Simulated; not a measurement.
# Calculations on C$_{2}$HF$_{3}$O$_{2}$ and related structures

### Relaxation

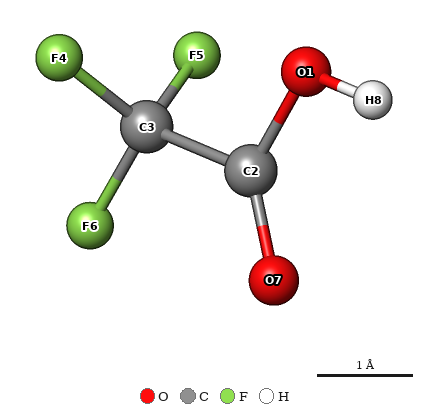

Starting structure of C2HF3O2. The picture is a ball-and-stick view, seen from a free direction.

It is one of the separated products of a reaction.

All numbers below come from RKS PBE0-D4/def2-TZVP.

Input file:
```yaml
crystal:
  periodic: [false, false, false]
  atoms:
    - {symbol: O, position_ang: [0.935342, -0.116035, 1.517746]}
    - {symbol: C, position_ang: [1.012088, 1.164692, 1.231403]}
    - {symbol: C, position_ang: [1.838998, 1.900722, 2.310680]}
    - {symbol: F, position_ang: [1.273958, 1.756342, 3.509777]}
    - {symbol: F, position_ang: [3.075059, 1.403645, 2.368852]}
    - {symbol: F, position_ang: [1.917696, 3.191255, 2.035943]}
    - {symbol: O, position_ang: [0.535501, 1.731590, 0.292619]}
    - {symbol: H, position_ang: [0.406972, -0.585940, 0.827067]}
basis:
  gaussian: {orbitals: def2-TZVP}
hamiltonian: {xc: pbe0, dispersion: d4}
relax: {f_tol: 0.005, max_steps: 200}
```

Where does the relaxation end?

Over 6 geometry steps the energy falls by 0.019 eV. The largest force component goes from 0.96 to 0.0022 eV/Å. H8 moves most after the best rigid fit: 0.034 Å. Largest moves by element: H 0.034 Å, O 0.020 Å, F 0.003 Å, C 0.003 Å. Near-neighbour distances that change, for instance: O1–H8 0.988 → 0.968 Å, O1–C2 1.315 → 1.327 Å, C2–O7 1.196 → 1.191 Å. Among the angles between lasting bonds that change: C2–O1–H8 110.0° → 107.7°.

Final geometry:

```xyz
8

O     0.9362   -0.1258    1.5215
C     1.0131    1.1675    1.2323
C     1.8399    1.9008    2.3121
F     1.2725    1.7540    3.5085
F     3.0736    1.4007    2.3679
F     1.9166    3.1889    2.0341
O     0.5298    1.7130    0.2907
H     0.4139   -0.5528    0.8269
```

### Relaxation

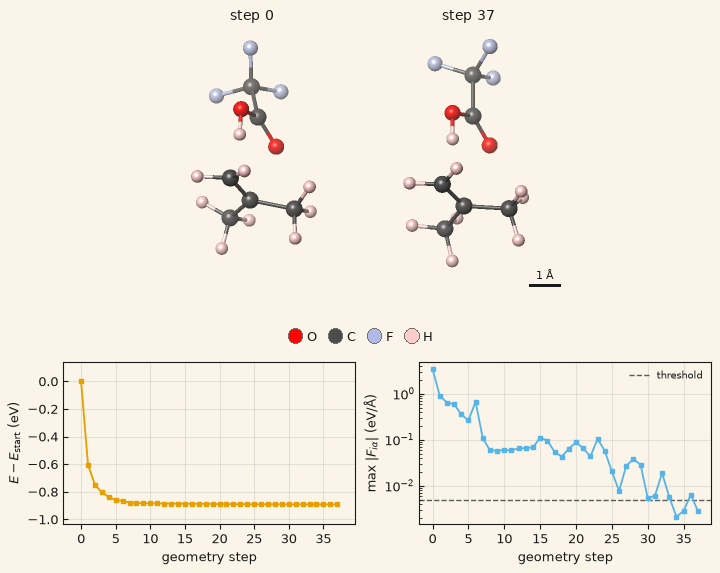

First and last geometry of a relaxation of C₆H₉F₃O₂ (started from a transition state, displaced along its imaginary mode), with the history of the run. The picture is a ball-and-stick view, seen from a free direction.

Computed with an electronic-structure code, RKS PBE0-D4/def2-TZVP.

The input:
```yaml
crystal:
  periodic: [false, false, false]
  atoms:
    - {symbol: O, position_ang: [1.274635, -0.632554, 1.342287]}
    - {symbol: C, position_ang: [1.136897, 0.666563, 1.059474]}
    - {symbol: C, position_ang: [1.467584, 1.709505, 2.158980]}
    - {symbol: F, position_ang: [0.377640, 1.884943, 2.920483]}
    - {symbol: F, position_ang: [2.487378, 1.396446, 2.948820]}
    - {symbol: F, position_ang: [1.732114, 2.871842, 1.572658]}
    - {symbol: O, position_ang: [0.708689, 1.121646, 0.052271]}
    - {symbol: C, position_ang: [-0.735683, -0.795206, -0.917887]}
    - {symbol: C, position_ang: [-0.013855, -0.444295, -2.177289]}
    - {symbol: C, position_ang: [-1.878847, 0.096070, -0.551076]}
    - {symbol: C, position_ang: [-0.384087, -1.814940, -0.177683]}
    - {symbol: H, position_ang: [0.725753, -1.064581, 0.719521]}
    - {symbol: H, position_ang: [-0.594702, -0.930257, -2.969236]}
    - {symbol: H, position_ang: [0.024287, 0.625778, -2.389776]}
    - {symbol: H, position_ang: [0.997853, -0.849843, -2.202558]}
    - {symbol: H, position_ang: [-1.753445, 1.139537, -0.845608]}
    - {symbol: H, position_ang: [-2.726593, -0.316269, -1.110054]}
    - {symbol: H, position_ang: [-2.123885, 0.047303, 0.510176]}
    - {symbol: H, position_ang: [0.311693, -2.562922, -0.582786]}
    - {symbol: H, position_ang: [-1.033527, -2.148767, 0.639385]}
basis:
  gaussian: {orbitals: def2-TZVP}
hamiltonian: {xc: pbe0, dispersion: d4}
relax: {f_tol: 0.005, max_steps: 200}
```

Question: What do the curves and the structures tell?

Answer: It converged. F4 moves most after the best rigid fit: 1.09 Å. Largest moves by element: F 1.09 Å, H 0.98 Å, O 0.68 Å, C 0.54 Å. Near-neighbour distances that change, for instance: C11–H12 1.612 → 2.095 Å, O1–H12 0.936 → 0.988 Å, C8–C11 1.308 → 1.336 Å, O1–C2 1.337 → 1.315 Å. Among the angles between lasting bonds that change: O1–C2–C3 118.8° → 110.1°, C3–C2–O7 114.9° → 122.4°, C8–C10–H17 104.0° → 110.2°. Among other motions, groups turn about C2–C3 by about 25°, C8–C9 by about 25°, C8–C10 by about 25°. The energy falls by 0.890 eV in 37 geometry steps. The largest force component goes from 3.4 to 0.0028 eV/Å.

### Reaction

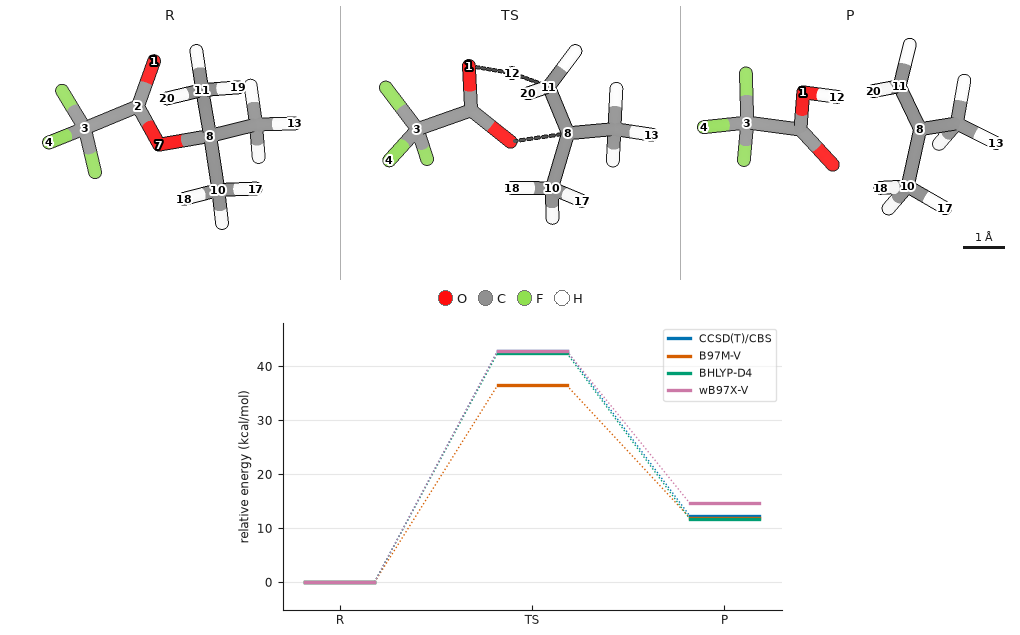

A reaction step of C₆H₉F₃O₂, with its energy diagram. The picture is a stick view, seen at a tilt. Dashed sticks mark bonds that form or break.

Stationary points at PBE0-D4/def2-TZVP, single-point energies with CCSD(T)/CBS, B97M-V, BHLYP-D4, wB97X-V (def2-TZVPP where no basis is named). The energies are electronic, without zero-point or thermal terms, and both ends are the minima reached downhill from the saddle, with any fragments still in contact. CCSD(T)/CBS stands for a frozen-core estimate: MP2 correlation extrapolated from def2-TZVPP and def2-QZVPP, CCSD(T) minus MP2 from the smaller set.

**What happens, and what does it cost?**

Counted by bonded pieces, R holds C₆H₉F₃O₂ and P holds C₂HF₃O₂ + C₄H₈. From R over the saddle to P, a bond forms: H–O (2.45 → 1.43 → 0.99 Å). Bonds break: C–O (1.47 → 2.26 → 3.38 Å), C–H (1.09 → 1.23 → 2.09 Å). The saddle has one imaginary mode, 682i cm⁻¹. With CCSD(T)/CBS the barrier is 42.9 kcal/mol from R and 30.6 kcal/mol from P, and P lies 12.3 kcal/mol above R.

```tsv
level	barrier from R (kcal/mol)	barrier from P (kcal/mol)	P less R (kcal/mol)
CCSD(T)/CBS	42.9	30.6	12.3
B97M-V	36.5	24.5	12.0
BHLYP-D4	42.5	30.7	11.8
wB97X-V	42.9	28.2	14.6
```

Against CCSD(T)/CBS, wB97X-V comes closest on the barrier from R (+0.0 kcal/mol) and B97M-V misses most (−6.4 kcal/mol).

Wall time of the runs, where recorded: BHLYP-D4/def2-TZVPP (3 runs, 20 atoms), 2.8 to 4.3 s each; B97M-V/def2-TZVPP (3 runs, 20 atoms), 3.8 to 6.5 s each; wB97X-V/def2-TZVPP (3 runs, 20 atoms), 3.1 to 8.5 s each; PBE0-D4/def2-TZVP relaxation (8 atoms), 8.1 s; PBE0-D4/def2-TZVP (20 atoms), 2.2 min; PBE0-D4/def2-TZVP vibrational analysis (3 runs, 20 atoms), 4.2 to 5.7 min each. They ran on one NVIDIA H100 GPU, with 4 threads (processor not recorded). Each time covers all that its run computed. Some GPUs were shared, and the program was a development build.
